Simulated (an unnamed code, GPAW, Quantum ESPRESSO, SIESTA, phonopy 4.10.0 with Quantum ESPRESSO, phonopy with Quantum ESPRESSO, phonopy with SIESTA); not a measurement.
# YInS3 (Pm-3m): modes at Γ in several programs

Aim: the zone-centre modes of YInS3 (Pm-3m) from the forces on displaced atoms, in more than one program.

Calculated with Quantum ESPRESSO 7.5; DFT LDA, plane waves, GBRV ultrasoft pseudopotentials (first level).

The structure was built from a prototype and need not be the compound's stable phase.

## Step 1: The structure

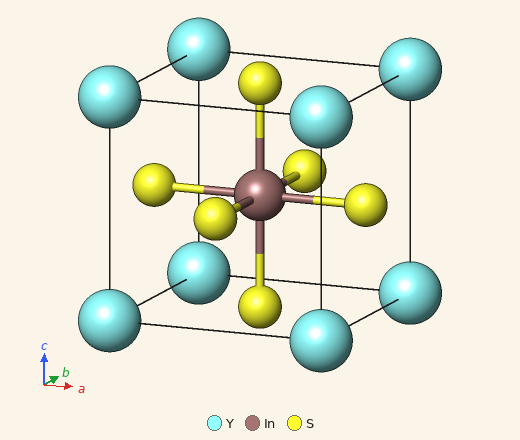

Start, viewed slightly off an axis; yttrium teal, indium brown, sulfur yellow. Some periodic images of atoms are drawn too.

## Step 2: A probe with smearing

A cheap run with smearing and empty bands tells whether the crystal has a gap, which sets the smearing width and the k meshes later on.

This step: DFT LDA, scalar-relativistic, plane waves, PAW; PAW set soft_1 (unnamed code).

input.yaml

```yaml
crystal:
  lattice:
    - [5.1744, 0.0, 0.0]
    - [0.0, 5.1744, 0.0]
    - [0.0, 0.0, 5.1744]
  atoms:
    - { symbol: "Y", position: [0.0, 0.0, 0.0] }
    - { symbol: In, position: [0.5, 0.5, 0.5] }
    - { symbol: S, position: [0.5, 0.5, 0.0] }
    - { symbol: S, position: [0.5, 0.0, 0.5] }
    - { symbol: S, position: [0.0, 0.5, 0.5] }
kpoints:
  mp_grid: { grid: [4, 4, 4] }
hamiltonian:
  xc: lda
  pseudopotentials: { kind: paw, paw: { folder: soft_1 }, xc_functional: pbe }
scf:
  occupations: { method: gaussian, width: 0.1 }
output:
  forces: true
  stress: true
  eigenvalues: true
```

The run is started by

```
> dft run input.yaml --threads 4 --pin off --max-ram 9216MiB --backend cpu --events-out ev --progress --plain --runs-dir out
```

Numbers of over 12 decimals in the logs are rounded to 6 here.

Output:

```text
Engine: dft, aarch64-unknown-linux-gnu
Pseudopotentials: kind: paw
Pseudopotential: Y, paw, valence charge 11, recommended cutoff 420 eV (normal), soft_1/Y.paw
Pseudopotential: In, paw, valence charge 13, recommended cutoff 420 eV (normal), soft_1/In.paw
Pseudopotential: S, paw, valence charge 6, recommended cutoff 420 eV (normal), soft_1/S.paw
Functional definition: SPW92
  exchange = slater_x
  correlation = pw_c
Crystal: 5 atoms, lattice volume = 138.542 Å³
Basis set: ecut = 420 eV, 2721 PW (Γ)
Bands: 26, of which v1, the nominal top of the filled ones, is band 21 counted from 1 (20 counted from 0)
Symmetry: 48 space group operations
Space group: Pm-3m (ITA 221), of the structure as read, at distance tolerance 5.2e-5 Å
k-points: 10 of 64
Non-local potential: Y, projectors of the file, l = 0: 3, l = 1: 2, l = 2: 2, l = 3: 1
Non-local potential: In, projectors of the file, l = 0: 2, l = 1: 2, l = 2: 2, l = 3: 1
[...]
--- Forces (eV/Å), atoms counted from 1 ---
  atom   1  Y     -0.00000000     0.00000000    -0.00000000
  atom   2  In     0.00000000    -0.00000000    -0.00000000
  atom   3  S     -0.00000000     0.00000000    -0.00000000
  atom   4  S     -0.00000000     0.00000000     0.00000000
  atom   5  S      0.00000000     0.00000000     0.00000000
  max |Σ_I F_I| component: 5.13e-30 eV/Å
--- Stress (GPa, compression-positive) ---
      -10.710444       0.000000       0.000000
        0.000000     -10.710444       0.000000
        0.000000       0.000000     -10.710444
  P = ⅓ Tr σ = -10.7104 GPa (-107.104 kbar)
--- Band table (eV; the first three rows and the last of 10) ---
  k-point 0: bands = [... 17 lower, 4.7010, 4.7010, 4.9119, 4.9119, 4.9119, 6.4025, 6.4329, 6.4329, ... 1 higher]
  k-point 1: bands = [... 17 lower, 4.4045, 4.4045, 4.7410, 4.7410, 5.8403, 6.7177, 6.8123, 7.1146, ... 1 higher]
  k-point 2: bands = [... 17 lower, 4.1496, 4.1496, 4.5827, 4.5827, 6.8499, 6.9735, 7.6382, 7.8734, ... 1 higher]
  k-point 9: bands = [... 17 lower, 5.3414, 5.7232, 5.7232, 5.7232, 6.6087, 6.8726, 6.8726, 6.8726, ... 1 higher]
[key lines of the parts left out:]
SCF converged after 8 iterations
Free energy (F): -11813.309975 eV
Fermi energy:    5.735843 eV
```

Run time: 1.2 s. Hardware: 4 threads of Arm Neoverse V2, shared host; peak memory 0.38 GiB.

Worked out from the results:

| Item | Value |
| --- | --- |
| pressure | -10.71 GPa |
| volume per atom | 27.71 Å³ |
| gap on the k-mesh | 0 eV |

No gap opens on this mesh, so smearing is kept; the start stands at -11 GPa.

## Step 3: The level's own cell, Quantum ESPRESSO LDA

A level has its own equilibrium cell, which is sought here; levels that aren't relaxed below take the first one's cell. Plane waves with GBRV ultrasoft potentials: the basis doesn't move with the atoms and converges with the cutoff.

This step: DFT LDA, plane waves, GBRV ultrasoft pseudopotentials (Quantum ESPRESSO 7.5).

relax.py

```python
import os
import numpy as np
from ase.io import read, write
from ase.calculators.espresso import Espresso, EspressoProfile
from ase.constraints import FixSymmetry
from ase.optimize import BFGS
from ase.filters import FrechetCellFilter

def calculator(label):
    return Espresso(profile=EspressoProfile(command='mpirun -n 4 pw.x -nk 4', pseudo_dir=os.path.abspath('pseudo')), directory=label,
                    pseudopotentials={'Y': 'Y.upf', 'In': 'In.upf', 'S': 'S.upf'}, kpts=(8, 8, 8),
                    input_data=dict(ecutwfc=54.0, ecutrho=324.0, occupations='smearing', smearing='fd', degauss=0.00735, conv_thr=1e-10,
                                    mixing_beta=0.7, electron_maxstep=200, tprnfor=True, tstress=True))

atoms = read('POSCAR')
atoms.set_constraint(FixSymmetry(atoms, symprec=1e-3))
atoms.calc = calculator('relax')
opt = BFGS(FrechetCellFilter(atoms), trajectory='relax.traj')
if not opt.run(fmax=0.002, steps=80):
    raise RuntimeError('relaxation not converged')
print('cell', atoms.cell.cellpar().round(4), 'volume per atom', round(atoms.get_volume() / len(atoms), 4))
```

POSCAR

```
Y  In S 
 1.0000000000000000
     5.1744000000000003    0.0000000000000000    0.0000000000000000
     0.0000000000000000    5.1744000000000003    0.0000000000000000
     0.0000000000000000    0.0000000000000000    5.1744000000000003
 Y   In  S  
   1   1   3
Direct
  0.0000000000000000  0.0000000000000000  0.0000000000000000
  0.5000000000000000  0.5000000000000000  0.5000000000000000
  0.5000000000000000  0.5000000000000000  0.0000000000000000
  0.5000000000000000  0.0000000000000000  0.5000000000000000
  0.0000000000000000  0.5000000000000000  0.5000000000000000
```

The run is started by

```
> python relax.py
```

Output:

```text
[clock times left out]
Step          Energy          fmax
BFGS:    0    -4059.249006        1.850854
BFGS:    1    -4059.391224        1.742571
BFGS:    2    -4060.150345        0.739903
BFGS:    3    -4060.269079        0.229507
BFGS:    4    -4060.280418        0.019180
BFGS:    5    -4060.280474        0.000456
cell [ 4.8325  4.8325  4.8325 90.     90.     90.    ] volume per atom 22.5709
```

Relaxation path:

```tsv
step	energy less that of the first step (eV)	volume (Å³)
1	0.0000	138.54
2	-0.1422	136.36
3	-0.9013	120.94
4	-1.0201	110.69
5	-1.0314	113.04
6	-1.0315	112.85
```

```tsv
conventional cell, symmetrised	before	after	change
a (Å)	5.174	4.833	-6.6 %
b (Å)	5.174	4.833	-6.6 %
c (Å)	5.174	4.833	-6.6 %
volume (Å³/atom)	27.71	22.57	-18.5 %
```

Final coordinates:

```cif
data_structure
_symmetry_space_group_name_H-M 'P 1'
_symmetry_Int_Tables_number 1
_cell_length_a 4.8325
_cell_length_b 4.8325
_cell_length_c 4.8325
_cell_angle_alpha 90.000
_cell_angle_beta 90.000
_cell_angle_gamma 90.000
_cell_volume 112.85
loop_
_atom_site_label
_atom_site_type_symbol
_atom_site_fract_x
_atom_site_fract_y
_atom_site_fract_z
_atom_site_occupancy
Y1 Y 0.00000 0.00000 0.00000 1
In2 In 0.50000 0.50000 0.50000 1
S3 S 0.50000 0.50000 0.00000 1
S4 S 0.50000 0.00000 0.50000 1
S5 S 0.00000 0.50000 0.50000 1
```

Worked out from the results:

| Property | Result |
| --- | --- |
| volume per atom | 22.57 Å³ |

The cutoff is raised for this step, since the stress converges more slowly than the forces and a low one would shrink the cell.

## Step 4: Forces on displaced atoms, Quantum ESPRESSO LDA (own cell)

At the zone centre all cells move alike, so single atoms of the unit cell are moved, by 0.02 Å along the few directions that symmetry leaves unlike.

forces.py

```python
import os
import numpy as np
from ase.io import read, write
from ase.calculators.espresso import Espresso, EspressoProfile
from glob import glob

def calculator(label):
    return Espresso(profile=EspressoProfile(command='mpirun -n 4 pw.x -nk 4', pseudo_dir=os.path.abspath('pseudo')), directory=label,
                    pseudopotentials={'Y': 'Y.upf', 'In': 'In.upf', 'S': 'S.upf'}, kpts=(8, 8, 8),
                    input_data=dict(ecutwfc=40.0, ecutrho=240.0, occupations='smearing', smearing='fd', degauss=0.00735, conv_thr=1e-10,
                                    mixing_beta=0.7, electron_maxstep=200, tprnfor=True, tstress=False))

forces = []
for name in sorted(glob('POSCAR-*')):
    atoms = read(name, format='vasp')
    atoms.calc = calculator(name.replace('POSCAR', 'disp'))
    forces.append(atoms.get_forces())
    print(name, 'energy', round(atoms.get_potential_energy(), 6), 'eV  largest force', round(float(abs(forces[-1]).max()), 5), 'eV/A', flush=True)
np.save('forces.npy', np.array(forces))
```

POSCAR

```
Y  In S 
 1.0000000000000000
     4.8325154000000019    0.0000000000000000    0.0000000000000000
     0.0000000000000000    4.8325154000000019    0.0000000000000000
     0.0000000000000000    0.0000000000000000    4.8325154000000019
 Y   In  S  
   1   1   3
Direct
  0.0000000000000000  0.0000000000000000  0.0000000000000000
  0.5000000000000000  0.5000000000000000  0.5000000000000000
  0.5000000000000000  0.5000000000000000  0.0000000000000000
  0.5000000000000000  0.0000000000000000  0.5000000000000000
  0.0000000000000000  0.5000000000000000  0.5000000000000000
```

displace.py

```python
import phonopy
from phonopy.interface.calculator import read_crystal_structure, write_supercells_with_displacements

cell, info = read_crystal_structure('POSCAR', interface_mode='vasp')
ph = phonopy.Phonopy(cell, supercell_matrix=[1, 1, 1], primitive_matrix='P')
ph.generate_displacements(distance=0.02)
write_supercells_with_displacements('vasp', ph.supercell, ph.supercells_with_displacements)
ph.save('phonopy_disp.yaml')
print(len(ph.supercells_with_displacements), 'displaced supercells of', len(ph.supercell), 'atoms')
```

The run is started by

```
> python displace.py
> python forces.py
```

Output:

```text
POSCAR-001 energy -4060.224895 eV  largest force 0.08244 eV/A
POSCAR-002 energy -4060.221758 eV  largest force 0.28986 eV/A
POSCAR-003 energy -4060.222559 eV  largest force 0.26412 eV/A
```

The largest force components lie between 0.082 and 0.29 eV/Å. The forces are taken at 40 Ry, well under the cutoff of the relaxation, so they carry a larger basis error.

## Step 5: From forces to phonons, Quantum ESPRESSO LDA (own cell)

Forces over shifts give the constants, symmetry fills in the rest, and the drift of the forces is removed so that the acoustic modes vanish at Γ.

phonons.py

```python
import numpy as np
import phonopy

ph = phonopy.load('phonopy_disp.yaml', produce_fc=False, is_nac=False)
f = np.load('forces.npy')
ph.forces = f - f.mean(axis=1, keepdims=True)
ph.produce_force_constants()
ph.symmetrize_force_constants()
ph.run_qpoints([[0, 0, 0]])
print('THz', np.round(ph.qpoints.frequencies[0], 3))
ph.set_irreps([0, 0, 0], degeneracy_tolerance=0.05)
ph.show_irreps()
```

The run is started by

```
> python phonons.py
```

Output:

```text
THz [-5.543 -5.543 -5.543 -5.464 -5.464 -5.464 -0.     0.     0.     1.452
  1.452  1.452 13.016 13.016 13.016]

-------------------------------
  Irreducible representations
-------------------------------
q-point: [0. 0. 0.]
Point group: m-3m
Point group at q-point: m-3m

Original rotation matrices:

     1         2         3         4         5         6
 --------  --------  --------  --------  --------  --------
  1  0  0  -1  0  0   0 -1  0   0  1  0  -1  0  0   1  0  0
  0  1  0   0 -1  0   1  0  0  -1  0  0   0 -1  0   0  1  0
  0  0  1   0  0 -1   0  0  1   0  0 -1   0  0  1   0  0 -1

     7         8         9        10        11        12
 --------  --------  --------  --------  --------  --------
  0  1  0   0 -1  0   1  0  0  -1  0  0   0 -1  0   0  1  0
 -1  0  0   1  0  0   0 -1  0   0  1  0  -1  0  0   1  0  0
  0  0  1   0  0 -1   0  0 -1   0  0  1   0  0 -1   0  0  1

    13        14        15        16        17        18
 --------  --------  --------  --------  --------  --------
 -1  0  0   1  0  0   0  1  0   0 -1  0   0  0  1   0  0 -1
  0  1  0   0 -1  0   1  0  0  -1  0  0   1  0  0  -1  0  0
  0  0 -1   0  0  1   0  0 -1   0  0  1   0  1  0   0 -1  0

    19        20        21        22        23        24
 --------  --------  --------  --------  --------  --------
  0  0  1   0  0 -1   0  0  1   0  0 -1   0  0  1   0  0 -1
  0 -1  0   0  1  0  -1  0  0   1  0  0   0  1  0   0 -1  0
  1  0  0  -1  0  0   0 -1  0   0  1  0  -1  0  0   1  0  0

    25        26        27        28        29        30
 --------  --------  --------  --------  --------  --------
  0  0 -1   0  0  1   0  0 -1   0  0  1   0  0 -1   0  0  1
  1  0  0  -1  0  0   0 -1  0   0  1  0  -1  0  0   1  0  0
  0 -1  0   0  1  0  -1  0  0   1  0  0   0  1  0   0 -1  0

    31        32        33        34        35        36
 --------  --------  --------  --------  --------  --------
  0  0 -1   0  0  1   0  1  0   0 -1  0   1  0  0  -1  0  0
[...]
37        38        39        40        41        42
 --------  --------  --------  --------  --------  --------
[...]
43        44        45        46        47        48
 --------  --------  --------  --------  --------  --------
[...]
Transformation matrix:

 1.000  0.000  0.000
 0.000  1.000  0.000
 0.000  0.000  1.000

Rotation matrices after transformation matrix:

     E         i        C4        S4       C4^2       sgh
 --------  --------  --------  --------  --------  --------
[...]
C4        S4       C4^2       sgh       C2        sgd
 --------  --------  --------  --------  --------  --------
[...]
C4^2       sgh       C2        sgd       C3        S6
 --------  --------  --------  --------  --------  --------
[...]
C2        sgd       C3        S6        C4        S4
 --------  --------  --------  --------  --------  --------
[...]
C3        S6        C2        sgd       C3        S6
 --------  --------  --------  --------  --------  --------
[...]
C4        S4        C3        S6        C4        S4
 --------  --------  --------  --------  --------  --------
[...]
0  1  0   0 -1  0   0  0  1   0  0 -1   0  0  1   0  0 -1
  1  0  0  -1  0  0   1  0  0  -1  0  0   0 -1  0   0  1  0

    C3        S6        C2        sgd       C3        S6
 --------  --------  --------  --------  --------  --------
  0 -1  0   0  1  0  -1  0  0   1  0  0   0 -1  0   0  1  0
  0  0  1   0  0 -1   0  0  1   0  0 -1   0  0 -1   0  0  1
 -1  0  0   1  0  0   0  1  0   0 -1  0   1  0  0  -1  0  0

    C2        sgd       C3        S6        C4        S4
 --------  --------  --------  --------  --------  --------
 -1  0  0   1  0  0   0  1  0   0 -1  0   1  0  0  -1  0  0
  0  0 -1   0  0  1   0  0 -1   0  0  1   0  0 -1   0  0  1
  0 -1  0   0  1  0  -1  0  0   1  0  0   0  1  0   0 -1  0

Character table:

  1 (  -5.543): T1u
    ( 3,   0.0) ( 3, 180.0) ( 1,   0.0) ( 1, 180.0) ( 1, 180.0) ( 1,   0.0)
    ( 1,   0.0) ( 1, 180.0) ( 1, 180.0) ( 1,   0.0) ( 1, 180.0) ( 1,   0.0)
    ( 1, 180.0) ( 1,   0.0) ( 1, 180.0) ( 1,   0.0) ( 0,   0.0) ( 0,   0.0)
    ( 1, 180.0) ( 1,   0.0) ( 0,   0.0) ( 0,   0.0) ( 1,   0.0) ( 1, 180.0)
    ( 0,   0.0) ( 0,   0.0) ( 1, 180.0) ( 1,   0.0) ( 0,   0.0) ( 0,   0.0)
    ( 1,   0.0) ( 1, 180.0) ( 0,   0.0) ( 0,   0.0) ( 1,   0.0) ( 1, 180.0)
    ( 0,   0.0) ( 0,   0.0) ( 1, 180.0) ( 1,   0.0) ( 0,   0.0) ( 0,   0.0)
    ( 1, 180.0) ( 1,   0.0) ( 0,   0.0) ( 0,   0.0) ( 1,   0.0) ( 1, 180.0)

  4 (  -5.464): T2u
    ( 3,   0.0) ( 3, 180.0) ( 1, 180.0) ( 1,   0.0) ( 1, 180.0) ( 1,   0.0)
    ( 1, 180.0) ( 1,   0.0) ( 1, 180.0) ( 1,   0.0) ( 1,   0.0) ( 1, 180.0)
    ( 1, 180.0) ( 1,   0.0) ( 1,   0.0) ( 1, 180.0) ( 0,   0.0) ( 0,   0.0)
    ( 1,   0.0) ( 1, 180.0) ( 0,   0.0) ( 0,   0.0) ( 1, 180.0) ( 1,   0.0)
    ( 0,   0.0) ( 0,   0.0) ( 1,   0.0) ( 1, 180.0) ( 0,   0.0) ( 0,   0.0)
    ( 1, 180.0) ( 1,   0.0) ( 0,   0.0) ( 0,   0.0) ( 1, 180.0) ( 1,   0.0)
    ( 0,   0.0) ( 0,   0.0) ( 1,   0.0) ( 1, 180.0) ( 0,   0.0) ( 0,   0.0)
    ( 1,   0.0) ( 1, 180.0) ( 0,   0.0) ( 0,   0.0) ( 1, 180.0) ( 1,   0.0)

  7 (  -0.000): T1u
[...]
10 (   1.452): T1u
[...]
13 (  13.016): T1u
    ( 3,   0.0) ( 3, 180.0) ( 1,   0.0) ( 1, 180.0) ( 1, 180.0) ( 1,   0.0)
    ( 1,   0.0) ( 1, 180.0) ( 1, 180.0) ( 1,   0.0) ( 1, 180.0) ( 1,   0.0)
    ( 1, 180.0) ( 1,   0.0) ( 1, 180.0) ( 1,   0.0) ( 0,   0.0) ( 0,   0.0)
    ( 1, 180.0) ( 1,   0.0) ( 0,   0.0) ( 0,   0.0) ( 1,   0.0) ( 1, 180.0)
    ( 0,   0.0) ( 0,   0.0) ( 1, 180.0) ( 1,   0.0) ( 0,   0.0) ( 0,   0.0)
    ( 1,   0.0) ( 1, 180.0) ( 0,   0.0) ( 0,   0.0) ( 1,   0.0) ( 1, 180.0)
    ( 0,   0.0) ( 0,   0.0) ( 1, 180.0) ( 1,   0.0) ( 0,   0.0) ( 0,   0.0)
    ( 1, 180.0) ( 1,   0.0) ( 0,   0.0) ( 0,   0.0) ( 1,   0.0) ( 1, 180.0)
```

Worked out from the results:

| Quantity | Value |
| --- | --- |
| highest optical zone-centre mode (no LO-TO term) | 434.2 cm⁻¹ |
| lowest optical zone-centre mode | -184.9 cm⁻¹ |

No LO-TO term; unit eigenvectors of the mass-weighted matrix. The modes at Γ (shares of kinetic energy by element, %) (negative means imaginary):

```tsv
mode	frequency (cm⁻¹)	symmetry	Y %	In %	S %
1	-184.9	T1u	39	0	60
2	-184.9	T1u	39	0	60
3	-184.9	T1u	39	0	60
4	-182.3	T2u	0	0	100
5	-182.3	T2u	0	0	100
6	-182.3	T2u	0	0	100
7	0.0	T1u	30	38	32
8	0.0	T1u	30	38	32
9	0.0	T1u	30	38	32
10	48.4	T1u	31	47	22
11	48.4	T1u	31	47	22
12	48.4	T1u	31	47	22
13	434.2	T1u	0	14	86
14	434.2	T1u	0	14	86
15	434.2	T1u	0	14	86
```

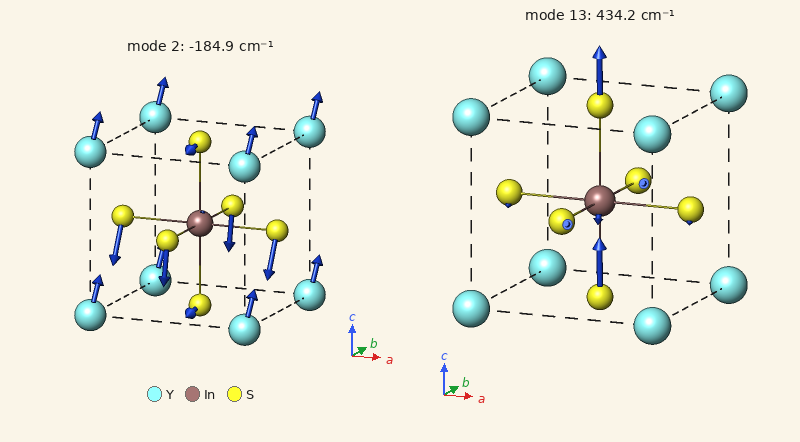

Displacement patterns of modes 2 and 13 at Γ; arrows are exaggerated. Some periodic images of atoms are drawn too.

The lowest optical mode at Γ is imaginary, 185i cm⁻¹.

## Step 6: Displaced cells, GPAW LDA szp(dzp)

Atomic orbitals (szp(dzp)) on a grid make a smaller and less complete basis than plane waves.

This step: DFT LDA, scalar-relativistic, numerical atomic orbitals (szp(dzp)), GPAW PAW setups (GPAW 26.7.0).

forces.py

```python
import os
import numpy as np
from ase.io import read, write
from gpaw import GPAW, FermiDirac
from glob import glob
from ase.parallel import parprint, world

def calculator(label):
    return GPAW(mode='lcao', basis='szp(dzp)', h=0.14, xc='LDA', kpts={'size': (8, 8, 8), 'gamma': True},
                occupations=FermiDirac(0.1), convergence={'density': 1e-7}, maxiter=200, txt=label + '.txt')

forces = []
for name in sorted(glob('POSCAR-*')):
    atoms = read(name, format='vasp')
    atoms.calc = calculator(name.replace('POSCAR', 'disp'))
    forces.append(atoms.get_forces())
    parprint(name, 'energy', round(atoms.get_potential_energy(), 6), 'eV  largest force', round(float(abs(forces[-1]).max()), 5), 'eV/A', flush=True)
if world.rank == 0:
    np.save('forces.npy', np.array(forces))
```

POSCAR is that of step 4.

displace.py is that of step 4.

The run is started by

```
> python displace.py
> mpirun -n 4 gpaw python forces.py
```

Output:

```text
POSCAR-001 energy -23.987579 eV  largest force 0.08398 eV/A
POSCAR-002 energy -23.984333 eV  largest force 0.31046 eV/A
```

The run was cut off at its time limit.

The time allotted to this level ran out, so this level gives no phonons.

## Step 7: Displaced cells, SIESTA LDA SZP

Strictly confined atomic orbitals (SZP) keep the basis small; forces then carry an error of the basis and a ripple from the real-space grid.

This step: DFT LDA, numerical atomic orbitals (SZP), PseudoDojo norm-conserving pseudopotentials converted to PSML (SIESTA 5.4.2).

forces.py

```python
import os
import numpy as np
from ase.io import read, write
from ase.units import Rydberg
from ase.calculators.siesta import Siesta
from ase.calculators.siesta.parameters import Species
from glob import glob

def calculator(label):
    return Siesta(label='siesta', directory=label, command='mpirun -n 4 siesta < PREFIX.fdf > PREFIX.out', xc='PW92', basis_set='SZP',
                  energy_shift=0.01 * Rydberg, mesh_cutoff=800 * Rydberg, spin='non-polarized', pseudo_path=os.path.abspath('pseudo'), symlink_pseudos=True,
                  species=[Species(symbol=e, basis_set='SZP', pseudopotential=e + '.psml') for e in ['Y', 'In', 'S']],
                  fdf_arguments={'kgrid.MonkhorstPack': ['8 0 0 0.0', '0 8 0 0.0', '0 0 8 0.0'], 'SCF.DM.Tolerance': 1e-6, 'MaxSCFIterations': 200, 'SCF.MustConverge': True,
                                 'ElectronicTemperature': '0.1 eV', 'SCF.Mixer.Weight': 0.2, 'SCF.Mixer.History': 8, 'Diag.ParallelOverK': True,
                                 'Grid.CellSampling': ['0.5 0.5 0.0', '0.5 0.0 0.5', '0.0 0.5 0.5']})

forces = []
for name in sorted(glob('POSCAR-*')):
    atoms = read(name, format='vasp')
    atoms.calc = calculator(name.replace('POSCAR', 'disp'))
    forces.append(atoms.get_forces())
    print(name, 'energy', round(atoms.get_potential_energy(), 6), 'eV  largest force', round(float(abs(forces[-1]).max()), 5), 'eV/A', flush=True)
np.save('forces.npy', np.array(forces))
```

POSCAR is that of step 6.

displace.py is that of step 6.

The run is started by

```
> python displace.py
> python forces.py
```

Output:

```text
POSCAR-001 energy -3817.099356 eV  largest force 0.08069 eV/A
POSCAR-002 energy -3817.095788 eV  largest force 0.35492 eV/A
POSCAR-003 energy -3817.096723 eV  largest force 0.31154 eV/A
```

Worked out from the results:

```yaml
net_force_left_over_by_displaced_cell: 5.80e-4, 2.40e-4, 5.00e-5 eV/Å
```

The largest force components lie between 0.081 and 0.35 eV/Å.

[end of part 1 of 2]

[Host names and launcher messages were left out of these logs when they were recorded.]

[Logs are printed without paths, hosts, clocks, repeated set-up lines and the standing remarks that a program may print on its own settings, such as how far it seeks lower states.]

[Hosts, paths, dates, database ids (printed as entryN), source tags and the programs' standing remarks are cut or masked in the printed files.]
